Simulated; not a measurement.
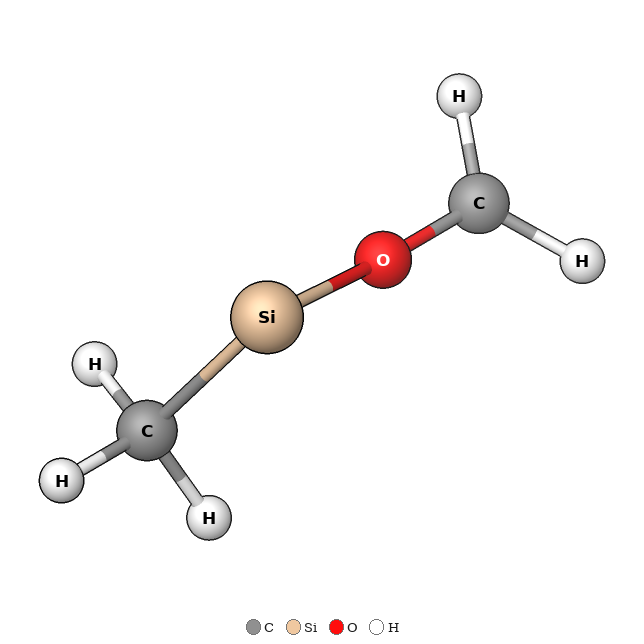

State: charge +1, singlet. Computed geometry: PBE0-D4/def2-TZVP optimisation. No frequency run is at hand to confirm it as a minimum. Method: RKS B3LYP-D4/def2-TZVPP.

What does the calculation give?

The species is C2H5OSi(+).
- dispersion correction: −21.5 kJ/mol

The B3LYP-D4/def2-TZVPP run behind this (9 atoms in its input) took 1.1 s of wall time on 2 threads of AMD EPYC 9R45. The host was shared with other jobs. The program was a development build.
